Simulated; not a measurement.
# GaCNCl2 (SMILES N#[C][Ga]([Cl])[Cl]): RPA@PBE0/cc-pVDZ

What is the electronic atomisation energy of GaCNCl2 at RPA@PBE0/cc-pVDZ? 

The results are computed with an electronic-structure code.

74 further runs of the same task are left out: 5 that didn't finish, 69 set aside as unsound or not needed. Runs told in other sessions of the task aren't counted.

## 1. The system as given

The species is GaCNCl2 (5 atoms), meant as a singlet with charge 0. As SMILES, `N#[C][Ga]([Cl])[Cl]`. Geometry: relaxed at PBE0-D4/def2-TZVP.

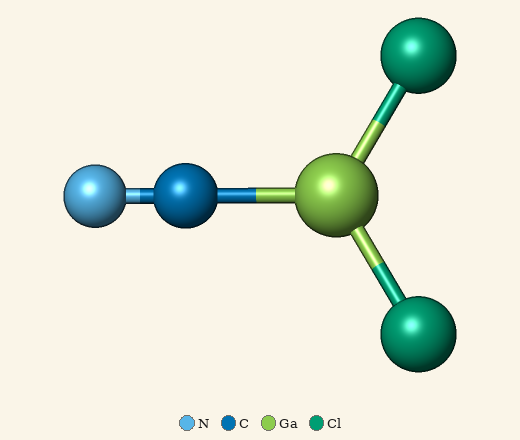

Viewed from a chosen angle; nitrogen blue, carbon blue, gallium green, chlorine teal.

## 2. A single-point energy at RPA@PBE0/cc-pVDZ

The input, in.yaml:

```yaml
crystal:
  periodic: [false, false, false]
  atoms:
    - {symbol: "N", position_ang: [0.909600, -1.318100, 1.914000]}
    - {symbol: C, position_ang: [0.493500, -0.715000, 1.025200]}
    - {symbol: Ga, position_ang: [-0.199400, 0.288700, -0.455700]}
    - {symbol: Cl, position_ang: [-1.735500, -0.526200, -1.643200]}
    - {symbol: Cl, position_ang: [0.581700, 2.197000, -0.881800]}
basis:
  gaussian:
    orbitals: cc-pVDZ
magnetization:
  spin_polarized: false
  initial_magnetization: 0
hamiltonian:
  xc: {name: PBE0}
correlation:
  method: rpa
  frozen_orbitals: {C: 1, Cl: 5, Ga: 9, "N": 1}
accuracy: high
```

On the command line:

```console
$ dft run in.yaml --threads 1 --pin off --max-ram 2610MiB --events-out events.jsonl --progress --plain --runs-dir runs
```

The program printed:

```text
Warning: RAYON_NUM_THREADS=1 ignored (pool sized by the plan → 1); use --threads N
Functional definition: PBE0
  name "PBE0"
  parameter a = 0.25
  parameter kappa = 0.804
  parameter beta = 0.06672455060314922
  exchange = (1 - a)*pbe_x(kappa = kappa, mu = beta*pi^2/3) + a*exact_x
  correlation = pbe_c(beta = beta)
1995 factors; integrals over basis functions are off by at most 4.4e-9 eV
mean field evaluation 1: about -79930.1914 eV, gradient 3.9e1 eV
mean field evaluation 2: about -79930.3741 eV, gradient 3.9e1 eV
mean field evaluation 4: about -79933.5880 eV, gradient 1.7e1 eV
mean field evaluation 8: about -79934.1962 eV, gradient 2.3e-1 eV
mean field evaluation 16: about -79934.1964 eV, gradient 9.7e-6 eV
mean field -79934.19639962 eV, -2937.5275363418 hartree, gradient 2.3e-8 eV, S^2 0.000000; 0 other end points of the search recorded, 0 dependent functions left out
21 core orbitals not correlated: weight in the atoms' cores, before any rotation towards them, 1.000 or more for the frozen orbitals, at most 0.000 for the correlated occupied ones
reference -79855.74092928 eV, -2934.6443509859 hartree; 18, 18 occupied and 52, 52 virtual orbitals, 1995 factors
Total energy: -79879.00420534 eV, -2935.4992606127 hartree
```

Run time: 18 s. Hardware: 1 thread of Arm Neoverse V1, shared host; peak memory 0.37 GiB.

## 3. The C atom, same level

The input, molecule.yaml:

```yaml
crystal:
  periodic: [false, false, false]
  atoms:
    - {symbol: C, position_ang: [0.000000, 0.000000, 0.000000]}
basis:
  gaussian: {orbitals: cc-pVDZ}
magnetization: {spin_polarized: true, initial_magnetization: 2}
correlation: {method: rpa, frozen_orbitals: {C: 1}}
hamiltonian: {xc: pbe0}
accuracy: high
```

Run the same way, it converges to -37.79606 Eh (log not shown).

## 4. The Cl atom, same level

The input, molecule.yaml:

```yaml
crystal:
  periodic: [false, false, false]
  atoms:
    - symbol: Cl
      position_ang: [0.000000, 0.000000, 0.000000]
basis:
  gaussian:
    orbitals: cc-pVDZ
magnetization:
  spin_polarized: true
  initial_magnetization: 1
hamiltonian:
  xc: {name: PBE0}
correlation:
  method: rpa
  frozen_orbitals: {Cl: 5}
accuracy: high
```

Run the same way, it converges to -459.64327 Eh (log not shown).

## 5. The Ga atom, same level

The input, molecule.yaml:

```yaml
crystal:
  periodic: [false, false, false]
  atoms:
    - symbol: Ga
      position_ang: [0.000000, 0.000000, 0.000000]
basis:
  gaussian:
    orbitals: cc-pVDZ
magnetization:
  spin_polarized: true
  initial_magnetization: 1
accuracy: high
correlation:
  method: rpa
  frozen_orbitals: {Ga: 9}
hamiltonian:
  xc: pbe0
```

Run the same way, it converges to -1923.27800 Eh (log not shown).

## 6. The N atom at the same level

The input, run.yaml:

```yaml
crystal:
  periodic: [false, false, false]
  atoms:
    - {symbol: "N", position_ang: [0.000000, 0.000000, 0.000000]}
basis:
  gaussian: {orbitals: cc-pVDZ}
hamiltonian: {xc: {name: PBE0}}
magnetization: {spin_polarized: true, initial_magnetization: 3}
correlation: {method: rpa, frozen_orbitals: {"N": 1}}
accuracy: high
```

Run the same way, it converges to -54.51942 Eh (log not shown).

## 7. What came out

At RPA@PBE0/cc-pVDZ, 21 core orbitals frozen:

| quantity | value |
| --- | --- |
| molecule: total energy | -2935.49926 Eh |
| molecule: RPA correlation energy (valence) | -854.9 mEh |
| C atom: total energy | -37.79606 Eh |
| C atom: RPA correlation energy (valence) | -110.8 mEh |
| C atom: ⟨S²⟩ of the reference determinant | 2.003 |
| Cl atom: total energy | -459.64327 Eh |
| Cl atom: RPA correlation energy (valence) | -174.8 mEh |
| Cl atom: ⟨S²⟩ of the reference determinant | 0.752 |
| Ga atom: total energy | -1923.27800 Eh |
| Ga atom: RPA correlation energy (valence) | -93.4 mEh |
| Ga atom: ⟨S²⟩ of the reference determinant | 0.753 |
| N atom: total energy | -54.51942 Eh |
| N atom: RPA correlation energy (valence) | -129.0 mEh |
| N atom: ⟨S²⟩ of the reference determinant | 3.752 |
| electronic atomisation energy | 16.850 eV |

**Reading.** Taking the molecule apart into free atoms costs 16.85 eV (389 kcal/mol), before zero-point energy and without spin-orbit coupling.
